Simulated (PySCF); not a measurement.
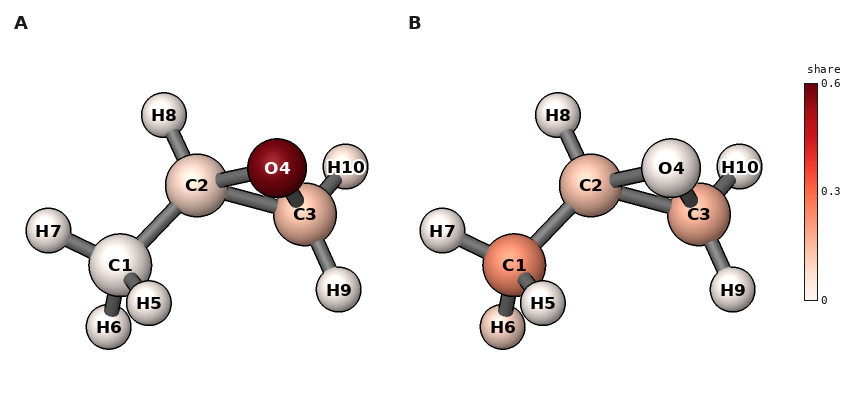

Each panel colours the atoms by their Löwdin share in one orbital (up to four of the largest shares; other atoms are shown as zero). Geometry: a frame of a GFN2-xTB molecular-dynamics simulation, not a minimum. Level of theory: PBE0/def2-SVPD (PySCF 2.14.0).

Question: The panels show the HOMO, LUMO, in some order. Which is which?

Answer: A: HOMO, −7.77 eV; O4 0.57, C3 0.14, C2 0.09, H10 0.06
B: LUMO, 0.95 eV; C1 0.23, C3 0.17, C2 0.13, H6 0.09

Cost: the TDDFT PBE0/def2-SVPD run behind this (10 atoms in its input) took 15 s (wall time) on one thread (processor not recorded).
